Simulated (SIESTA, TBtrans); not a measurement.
# Transport through 13 atomic layers of InP(001), P-terminated, between Ag(100) leads (relaxed at zero bias, lead layers held), part 2 of 3

A study of how the conductance of 13 atomic layers of InP(001), P-terminated, between Ag(100) leads (relaxed at zero bias, lead layers held) changes with the level of theory. The current runs along the third cell vector; the first and last atoms are layers of the leads.

SIESTA 5.4.2 and TBtrans 5.4.2; PBE, numerical atomic orbitals (DZP), PseudoDojo norm-conserving files converted to PSML; other levels are named step by step (the session's first sound run).

So far. Step 2 (Relaxation with the leads held): The path lists 3 of the run's 4 geometries; the energy of the last one is missing from the table. From the first geometry to the last the energy changes by -0.170 eV. Step 3 (One principal layer of the lead): SIESTA lists orbital radii in bohr. The longest on the lead's atoms, 6.90 bohr, is 3.65 Å, so two such orbitals overlap up to 7.30 Å; the nearest atoms of layers two apart are 10.58 Å apart.

### Step 4. The junction at zero bias, case PBE, DZP, periodic

This step: PBE, numerical atomic orbitals (DZP), PseudoDojo norm-conserving files converted to PSML; periodic run of the junction (SIESTA 5.4.2).

System of this step: 13 atomic layers of InP(001), P-terminated, between Ag(100) leads as built, then relaxed. The cell holds 39 atoms: 26 Ag, 7 P and 6 In. Cell: a = 4.150 Å, b = 4.150 Å, c = 46.159 Å, α = 90.0°, β = 90.0°, γ = 90.0°. Regions: left electrode layer, 8 atoms (8 Ag); scattering region, 23 atoms (10 Ag, 7 P and 6 In); right electrode layer, 8 atoms (8 Ag). The structure's axis is c.

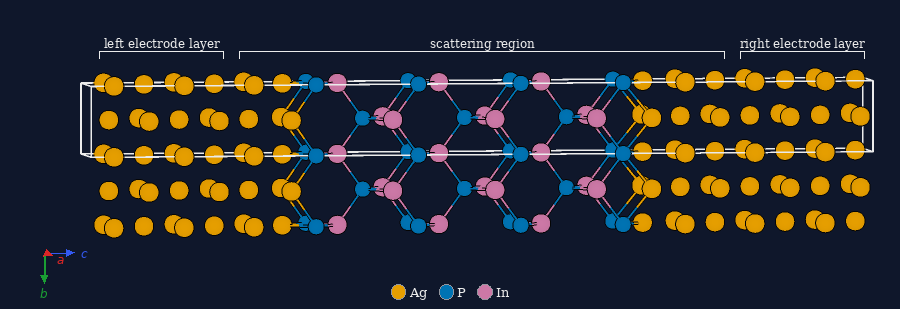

The cell of this step (silver orange, phosphorus blue, indium pink). 1×2×1 cells are drawn. Some periodic images of atoms are drawn too.

The junction runs as a periodic cell, and its Hamiltonian is saved for the transmission.

The input, DEV.fdf:

```
SystemLabel DEV
NumberOfAtoms 39
NumberOfSpecies 3
%block ChemicalSpeciesLabel
  1 47 Ag
  2 15 P
  3 49 In
%endblock ChemicalSpeciesLabel
LatticeConstant 1.0 Ang
%block LatticeVectors
  4.150000 0.000000 0.000000
  0.000000 4.150000 0.000000
  0.000000 0.000000 46.159026
%endblock LatticeVectors
AtomicCoordinatesFormat Ang
%block AtomicCoordinatesAndAtomicSpecies
  0.000000 0.000000 1.037500 1
  2.075000 2.075000 1.037500 1
  2.075000 0.000000 3.112500 1
  0.000000 2.075000 3.112500 1
  0.000000 0.000000 5.187500 1
  2.075000 2.075000 5.187500 1
  2.075000 0.000000 7.262500 1
  0.000000 2.075000 7.262500 1
  0.000000 0.000000 9.309780 1
  2.075000 2.075000 9.301906 1
  2.075000 0.000000 11.283192 1
  0.000000 2.075000 11.522523 1
  0.000000 0.000000 12.976361 2
  2.075000 0.000000 14.535983 3
  2.075000 2.075000 16.023345 2
  0.000000 2.075000 17.517401 3
  0.000000 0.000000 19.020213 2
  2.075000 0.000000 20.532809 3
  2.075000 2.075000 22.042067 2
  -0.000000 2.075000 23.551150 3
  0.000000 0.000000 25.063851 2
  2.075000 0.000000 26.566655 3
  2.075000 2.075000 28.060661 2
  -0.000000 2.075000 29.548097 3
  0.000000 0.000000 31.108084 2
  2.075000 0.000000 32.561618 1
  0.000000 2.075000 32.800773 1
  0.000000 -0.000000 34.775267 1
  2.075000 2.075000 34.783373 1
  2.075000 0.000000 36.831763 1
  0.000000 2.075000 36.834764 1
  0.000000 0.000000 38.896526 1
  2.075000 2.075000 38.896526 1
  2.075000 0.000000 40.971526 1
  0.000000 2.075000 40.971526 1
  0.000000 0.000000 43.046526 1
  2.075000 2.075000 43.046526 1
  2.075000 0.000000 45.121526 1
  0.000000 2.075000 45.121526 1
%endblock AtomicCoordinatesAndAtomicSpecies
XC.Functional GGA
XC.Authors PBE
PAO.BasisSize DZP
PAO.EnergyShift 0.01 Ry
PAO.SplitNorm 0.15
Mesh.Cutoff 300 Ry
ElectronicTemperature 300 K
Spin non-polarized
MaxSCFIterations 200
SCF.MustConverge true
SCF.DM.Tolerance 0.0001
SCF.H.Tolerance 0.001 eV
SCF.Mixer.Method Pulay
SCF.Mixer.Weight 0.05
SCF.Mixer.History 10
WriteMullikenPop 1
%block kgrid.MonkhorstPack
  6 0 0 0.0
  0 6 0 0.0
  0 0 2 0.0
%endblock kgrid.MonkhorstPack
%block TS.Elecs
  Left
  Right
%endblock TS.Elecs
%block TS.Elec.Left
  HS ELEC.TSHS
  DM-init bulk
  chemical-potential Left
  semi-inf-direction -A3
  electrode-position 1
  bulk true
  Eta 0.0001 eV
  Out-of-core true
  tbt.Out-of-core false
%endblock TS.Elec.Left
%block TS.Elec.Right
  HS ELEC.TSHS
  DM-init bulk
  chemical-potential Right
  semi-inf-direction +A3
  electrode-position end -1
  bulk true
  Eta 0.0001 eV
  Out-of-core true
  tbt.Out-of-core false
%endblock TS.Elec.Right
%block TS.ChemPots
  Left
  Right
%endblock TS.ChemPots
%block TS.ChemPot.Left
  mu V/2
  contour.eq
    begin
      C-Left
      T-Left
    end
%endblock TS.ChemPot.Left
%block TS.Contour.C-Left
  part circle
  from -110.0 eV + V/2 to -10 kT + V/2
  points 40
  method g-legendre
%endblock TS.Contour.C-Left
%block TS.Contour.T-Left
  part tail
  from prev to inf
  points 10
  method g-fermi
%endblock TS.Contour.T-Left
%block TS.ChemPot.Right
  mu -V/2
  contour.eq
    begin
      C-Right
      T-Right
    end
%endblock TS.ChemPot.Right
%block TS.Contour.C-Right
  part circle
  from -110.0 eV - V/2 to -10 kT - V/2
  points 40
  method g-legendre
%endblock TS.Contour.C-Right
%block TS.Contour.T-Right
  part tail
  from prev to inf
  points 10
  method g-fermi
%endblock TS.Contour.T-Right
TS.Elecs.Neglect.Principal true
TS.Contours.Eq.Pole 2.5 eV
%block TS.Contours.nEq
  neq
%endblock TS.Contours.nEq
%block TS.Contour.nEq.neq
  part line
  from -|V|/2 - 5 kT to |V|/2 + 5 kT
  delta 0.02 eV
  method mid-rule
%endblock TS.Contour.nEq.neq
Diag.ParallelOverK true
SaveElectrostaticPotential true
DM.UseSaveDM true
SolutionMethod diagon
TS.HS.Save true
```

The run is started by

```sh
> OMP_NUM_THREADS=1 mpirun -n 4 siesta DEV.fdf > periodic.scf0.out
```

Output:

```text
[set-up: chosen lines alone; mixer, timer, moment and ruler lines and repeats of a warning are left out throughout]
                           *  WELCOME TO SIESTA  *
reinit: Reading from file DEV.fdf
reinit: System Label: DEV
Semicore shell(s) with  8 electrons included in the valence for Ag
Semicore shell(s) with 10 electrons included in the valence for In
# WARNING: This information might be incomplete!
siesta: System type = bulk
initatomlists: Number of atoms, orbitals, and projectors:     39   693   702
redata: Spin configuration                          = none
redata: Mesh Cutoff                                 =   300.0000 Ry
redata: Max. number of SCF Iter                     =      200
Total number of electrons:   607.000000
siesta: k-grid: Number of k-points = 46
Attempting to read DM from file... Failed...
InitMesh: MESH = 48 x 48 x 486 = 1119744
InitMesh: Mesh cutoff (required, used) =   300.000   306.381 Ry
[...]
iscf     Eharris(eV)        E_KS(eV)     FreeEng(eV)     dDmax    Ef(eV) dHmax(eV)
   scf:    1  -115077.954210  -119576.801666  -119576.864167  1.294082 -1.294116327.602195
   scf:    2   292964.774486     6327.647159     6327.610135 19.292675 -1.133847**********
   scf:    3  -117645.363193  -121639.922306  -121639.946085 19.500470 -1.862892 83.184132
   scf:    4  -121751.953351  -121732.392756  -121732.417052  0.120555 -1.823544 17.306730
   scf:    5  -121755.656694  -121749.741752  -121749.761755  0.162734 -2.017225 31.257463
   scf:    6  -121767.388051  -121763.040663  -121763.066418  0.056507 -2.058118 17.764916
   scf:    7  -121825.811982  -121799.329987  -121799.349618  0.327963 -2.409394  7.882275
   scf:    8  -121812.964526  -121808.219339  -121808.232372  0.204625 -2.620454  3.391614
   scf:    9  -121808.437156  -121808.651647  -121808.668680  0.032821 -2.689236  4.873424
   scf:   10  -121808.463063  -121808.642394  -121808.659895  0.022090 -2.740467  5.485436
   scf:   11  -121809.271876  -121808.993096  -121809.010796  0.005223 -2.742406  3.699001
   scf:   12  -121809.392372  -121809.313663  -121809.330321  0.010240 -2.788738  0.557383
   scf:   13  -121809.320232  -121809.319871  -121809.336308  0.003817 -2.807391  0.299077
   scf:   14  -121809.340559  -121809.336697  -121809.352743  0.011634 -2.819932  0.588530
   scf:   15  -121809.333849  -121809.340003  -121809.356450  0.002527 -2.818939  0.296877
   scf:   16  -121809.343132  -121809.341643  -121809.358086  0.001754 -2.821617  0.274770
   scf:   17  -121809.349083  -121809.347231  -121809.363481  0.011604 -2.839312  0.131601
   scf:   18  -121809.338813  -121809.345173  -121809.361680  0.003131 -2.843412  0.332382
   scf:   19  -121809.348048  -121809.347678  -121809.364024  0.000824 -2.844150  0.020627
   scf:   20  -121809.347748  -121809.347719  -121809.364055  0.000678 -2.845315  0.010874
   scf:   21  -121809.347748  -121809.347735  -121809.364074  0.000306 -2.845842  0.011949
   scf:   22  -121809.347762  -121809.347749  -121809.364087  0.000351 -2.846299  0.011448
   scf:   23  -121809.347780  -121809.347765  -121809.364105  0.000514 -2.846828  0.010087
   scf:   24  -121809.347796  -121809.347784  -121809.364131  0.001233 -2.847771  0.004332
   scf:   25  -121809.347784  -121809.347784  -121809.364132  0.000178 -2.847933  0.003285
   scf:   26  -121809.347782  -121809.347783  -121809.364133  0.000166 -2.848092  0.002568
   scf:   27  -121809.347781  -121809.347782  -121809.364134  0.000216 -2.848369  0.001394
   scf:   28  -121809.347782  -121809.347782  -121809.364134  0.000032 -2.848397  0.000893
SCF Convergence by DM+H criterion
max |DM_out - DM_in|         :     0.0000319397
max |H_out - H_in|      (eV) :     0.0008927308
SCF cycle converged after 28 iterations
[...]
siesta: E_KS(eV) =          -121809.3478
[...]
Max    0.136711    constrained
[...]
siesta: Final energy (eV):
siesta:  Band Struct. =  -17520.252133
siesta:       Kinetic =   44768.784795
siesta:       Hartree =  421445.918222
siesta:         Edftu =       0.000000
siesta:       Eso     =       0.000000
siesta:    Ext. field =       0.000000
siesta:         Exch. =  -18904.506980
siesta:         Corr. =   -1134.460278
siesta:     Bulk bias =       0.000000
siesta:   Exch.-corr. =  -20038.967258
siesta:  Ion-electron = -889160.429277
siesta:       Ion-ion =  321175.345736
siesta:       Ekinion =       0.000000
siesta: D3 dispersion =       0.000000
siesta:         Total = -121809.347782
siesta:         Fermi =      -2.848397
[...]
WARNING: BASIS_ENTHALPY and BASIS_HARRIS_ENTHALPY files are deprecated. They will be removed in future releases.
[...]
Job completed
Job completed
```

Elapsed: 9.3 min, on 4 MPI ranks of Arm Neoverse V1, shared host; peak memory 1.7 GiB.

Numbers from this step:

| Property | Result |
| --- | --- |
| free energy | -121809.3641 eV |
| Fermi energy | -2.848 eV |
| orbitals | 693 |
| lead step | 0.001705 eV |

This run is periodic; the leads' self-energies come in only at the next step. Counted from each run's Fermi level, the end layer's on-site energies lie 0.0017 eV from those of the bulk electrode, a small step on average.

### Step 5. T(E) at 0 V, case PBE, DZP, periodic

This step: PBE, numerical atomic orbitals (DZP), PseudoDojo norm-conserving files converted to PSML; Hamiltonian of the periodic cell between leads' self-energies (TBtrans 5.4.2).

T(E) comes from the Green function of the saved Hamiltonian with both leads attached, energy by energy.

The input, TBT.fdf:

```
TS.Voltage 0 eV
TBT.HS DEV.TSHS
%block TBT.k
  12 0 0 0.0
  0 12 0 0.0
  0 0 1 0.0
%endblock TBT.k
%block TBT.Contour.line
  from -1.02 eV to 1.02 eV
  delta 0.04 eV
  method mid-rule
%endblock TBT.Contour.line
TBT.T.Bulk true
TBT.DOS.Gf true
TBT.T.Eig 0
TBT.Elecs.Eta 0.0001 eV
%include DEV.fdf
```

The run is started by

```sh
> OMP_NUM_THREADS=1 mpirun -n 4 tbtrans TBT.fdf > periodic.tbt0.out
```

Output:

```text
[set-up: chosen lines alone; mixer, timer, moment and ruler lines and repeats of a warning are left out throughout]
                           *  WELCOME TO TBtrans  *
reinit: Reading from file TBT.fdf
reinit: System Label: DEV
tbt: Number of transport k-points = 74
tbt: Electronic temperature (reference)             =  300.0000 K
tbt: No applied bias
tbt:           >> Electrodes <<
tbt: >> Left
tbt:   Chemical shift                               =    0.000000 eV
tbt:   Electronic temperature                       =  300.000000 K
tbt:   Electrode self-energy imaginary Eta          =  0.1000E-03 eV
tbt: >> Right
tbt:   Chemical shift                               =    0.000000 eV
tbt:   Electronic temperature                       =  300.000000 K
tbt:   Electrode self-energy imaginary Eta          =  0.1000E-03 eV
ts:              >> TBtrans contour <<
 Left principal cell is perfect!
 Right principal cell is perfect!
Region (23): [A]-device
  [ 9 -- 31 ]
  [ 1 -- 8 ]
  [ 9 -- 14 ]
  [ 32 -- 39 ]
  [ 25 -- 31 ]
Region (5): [TRI] device region
tbt: [memory] sum of electrode and sparse: 14.394 MB
tbt: Estimated file size of DEV.TBT.nc: 10.030 MB
[...]
Currents (ensure entire Fermi function window):
Left -> Right, V [V] / I [A]:  0.00000     V /  0.00000     A
Left -> Right, V [V] / P [W]:  0.00000     V /  0.00000     W
```

Run time: 6.4 min. Hardware: 4 MPI ranks; peak memory 0.24 GiB.

Numbers from this step:

```
transmission at the Fermi level : 0.005766
open channels of the lead       : 1.840
conductance                     : 0.005919 G₀
conductance per area            : 2.66e12 S/m²
```

One spin. Transmission against energy, zero at the Fermi level:

```tsv
energy (eV)	transmission
-1.000	0.0521
-0.840	0.0520
-0.800	0.0349
-0.600	0.0197
-0.400	0.0262
-0.320	0.0353
-0.200	0.00845
0.000	0.00577
0.200	0.00562
0.400	0.00633
0.600	0.00952
0.800	0.0193
1.000	0.0517
```

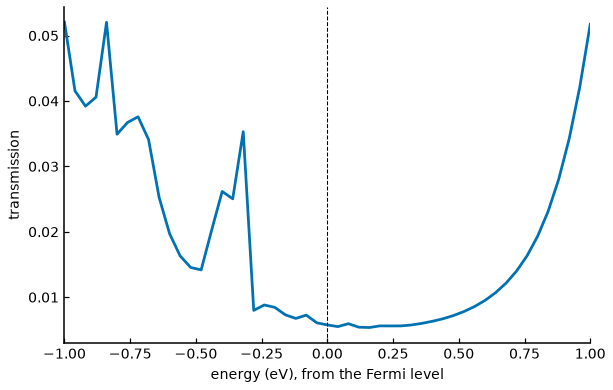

Transmission, plotted against energy.

At the mean Fermi level; k in fractions of b1, b2. Transmission by k, the first 40 of 74 rows:

```tsv
k1	k2	weight	t
-0.4167	0	0.01389	0.01391
-0.3333	0	0.01389	0.01151
-0.25	0	0.01389	0.01022
-0.1667	0	0.01389	0.009915
-0.08333	0	0.01389	0.01355
0	0	0.006944	0.468
0.5	0	0.006944	0.01332
-0.4167	0.08333	0.01389	0.001971
-0.3333	0.08333	0.01389	0.001229
-0.25	0.08333	0.01389	0.002667
-0.1667	0.08333	0.01389	0.002314
-0.08333	0.08333	0.01389	0.005751
0	0.08333	0.01389	0.01373
0.08333	0.08333	0.01389	0.005751
0.1667	0.08333	0.01389	0.002314
0.25	0.08333	0.01389	0.002667
0.3333	0.08333	0.01389	0.001229
0.4167	0.08333	0.01389	0.001971
0.5	0.08333	0.01389	0.001838
-0.4167	0.1667	0.01389	1.66e-5
-0.3333	0.1667	0.01389	7.78e-5
-0.25	0.1667	0.01389	1.84e-4
-0.1667	0.1667	0.01389	1.73e-4
-0.08333	0.1667	0.01389	0.002315
0	0.1667	0.01389	0.009934
0.08333	0.1667	0.01389	0.002315
0.1667	0.1667	0.01389	1.73e-4
0.25	0.1667	0.01389	1.84e-4
0.3333	0.1667	0.01389	7.78e-5
0.4167	0.1667	0.01389	1.66e-5
0.5	0.1667	0.01389	2.93e-6
-0.4167	0.25	0.01389	2.00e-6
-0.3333	0.25	0.01389	5.00e-6
-0.25	0.25	0.01389	1.46e-6
-0.1667	0.25	0.01389	1.85e-4
-0.08333	0.25	0.01389	0.002631
0	0.25	0.01389	0.009917
0.08333	0.25	0.01389	0.002631
0.1667	0.25	0.01389	1.85e-4
0.25	0.25	0.01389	1.46e-6
```

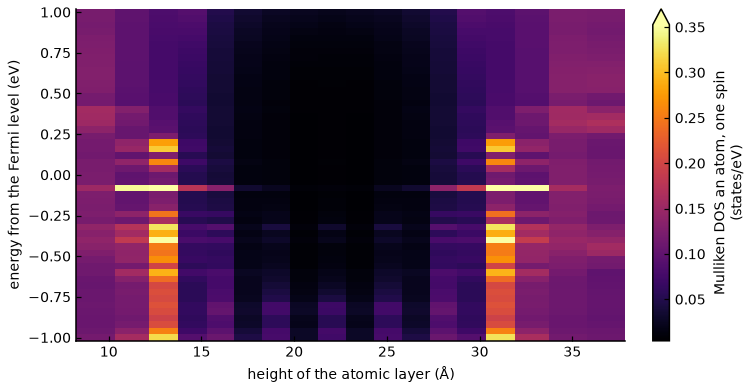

Mulliken DOS an atom, one spin over height of the atomic layer and energy from the Fermi level.

One spin. The open channels of the lead by energy, zero at the Fermi level:

```tsv
energy (eV)	open channels of the lead
-1.000	1.53
-0.880	1.56
-0.760	1.67
-0.640	1.67
-0.520	1.70
-0.400	1.76
-0.280	1.78
-0.160	1.84
-0.040	1.84
0.000	1.84
0.040	1.84
0.160	1.78
0.280	1.92
0.400	1.98
0.520	1.92
0.640	1.92
0.760	1.92
0.880	1.98
1.000	1.92
```

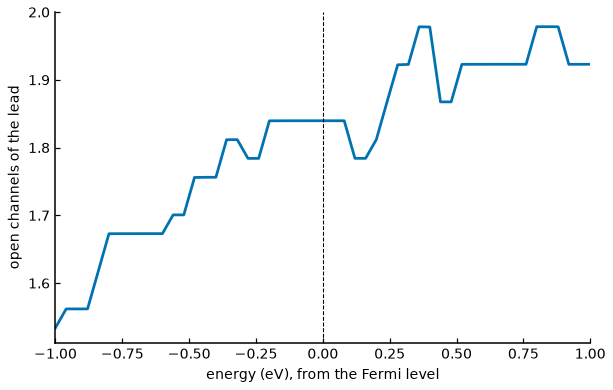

Open channels of the lead against energy.

One spin; device region. Table of density of states, device by energy, zero at the Fermi level; read off at these points:

```tsv
energy (eV)	density of states, device (states/eV)
-1.000	2.75
-0.840	2.20
-0.680	1.95
-0.600	2.33
-0.520	2.19
-0.400	2.82
-0.320	2.68
-0.240	2.13
-0.080	4.96
0.000	1.59
0.080	2.10
0.160	2.17
0.240	1.63
0.400	1.85
0.520	1.58
0.680	1.60
0.840	1.63
1.000	1.75
```

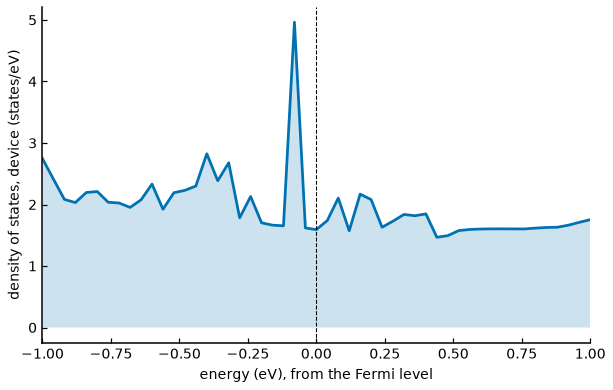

Density of states, device, plotted against energy.

The conductance is 0.00592 G0. A single transverse k-point gives 56 % of T at the Fermi level, so the value hangs on the mesh. By hand: With G0 = 2e²/h = 77.48 µS, G = 0.00592 × 77.48 µS = 0.459 µS, a resistance of 2.18 MΩ a cell. Per area that is a resistance of 0.376 Ω µm². The largest transmission lies at normal incidence, 0.47.

(Continued in part 3 of 3.)

[Logs are printed without paths, hosts, clocks, repeated set-up lines and the standing remarks that a program may print on its own settings, such as how far it seeks lower states.]

[Hosts, paths, dates, database ids (printed as entryN), source tags and the programs' standing remarks are cut or masked in the printed files.]

[The hand estimate by Mott's formula is printed only where it lies within 25 % of the full integral.]
